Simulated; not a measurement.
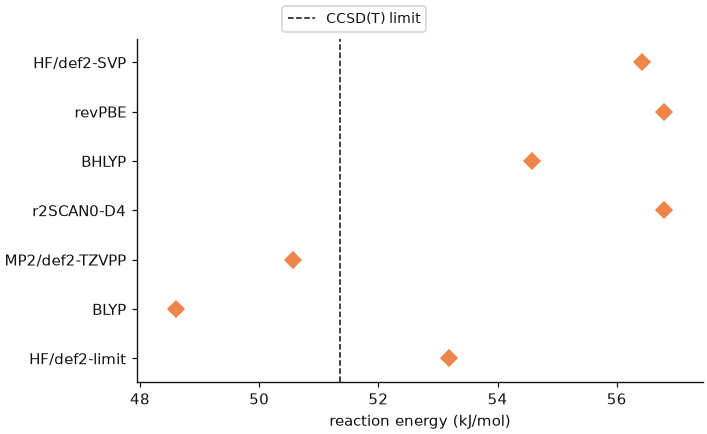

Electronic reaction energy of SnH₂SeCl₂ ([Cl][SnH]([Cl])[SeH]) + CH₄O (CO) → CH₄Cl₂OSn (C[O][SnH]([Cl])[Cl]) + H₂Se ([SeH2]) (SMILES in brackets) at several levels (functionals in def2-TZVPP unless a basis is named), isolated molecules at PBE0-D4 triple-zeta geometries, minima by their frequencies, no zero-point or thermal terms. The line is frozen-core CCSD(T) at the basis limit (MP2 extrapolated from triple and quadruple zeta, plus CCSD(T) less MP2 in a smaller set). No dispersion term is added to revPBE, BHLYP and BLYP. The distance of HF/def2-SVP and MP2/def2-TZVPP to the limit includes basis error. Core potentials past Kr. The limit lies 5.6 kJ/mol from CCSD(T)/def2-TZVPP, so the line itself is uncertain by a part of that.

Which level comes closest to the line (CCSD(T) limit), and which misses most?

Closest MP2/def2-TZVPP (50.6 kJ/mol), against 51.4 kJ/mol; farthest revPBE (56.8 kJ/mol).

What do zero-point energy and temperature add?

Zero-point change −10.3 kJ/mol; at 298.15 K and 1 bar the CCSD(T) limit plus thermal terms gives an enthalpy of reaction of 41.7 and a free energy of 45.6 kJ/mol (harmonic PBE0-D4 modes, ideal gas).

Note: no scalar relativity up to krypton; outer-core shells are correlated without core-valence functions, which makes the correlated values less sure; spin-orbit coupling is left out, and with Sn it can shift these values; one conformer of each flexible molecule.
